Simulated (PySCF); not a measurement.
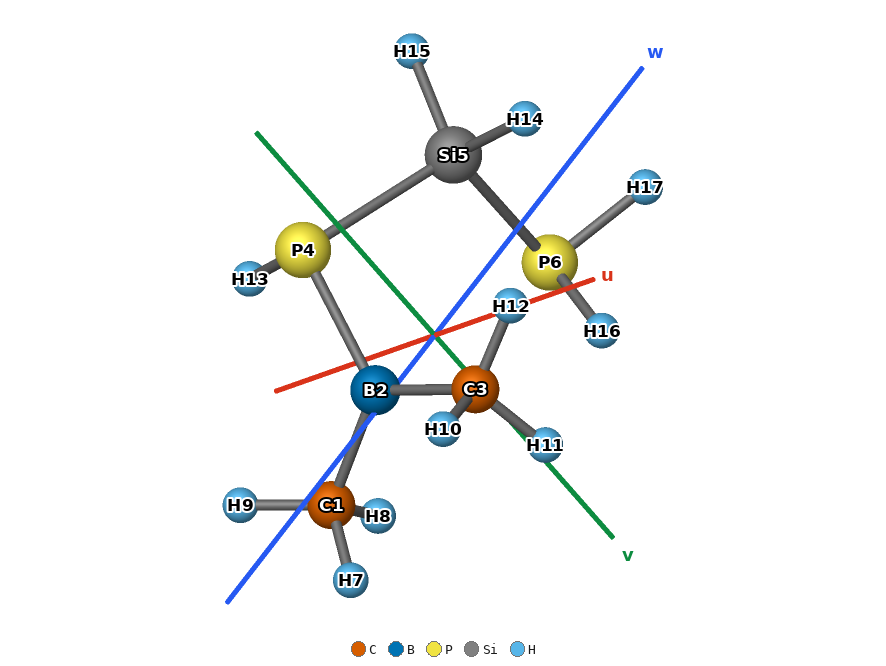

The lines u, v and w are the principal axes of the static dipole polarisability. The computed structure is the end point of a PBE0-D3(BJ)/def2-SVP optimisation. No frequency run is at hand to confirm it as a minimum. Level of theory: CAM-B3LYP/def2-SVPD (PySCF 2.14.0).

> Along which axis is the molecule most polarisable, and along which least?

Most along w (close to the long direction C1···P6), least along u.

> Give the three principal values.

u 109.0, v 123.9, w 135.3 bohr³; mean 122.7, anisotropy 22.8 bohr³.

Cost: the TDDFT CAM-B3LYP/def2-SVPD run behind this (17 atoms in its input) took 1.9 min (wall time) on one thread (processor not recorded).
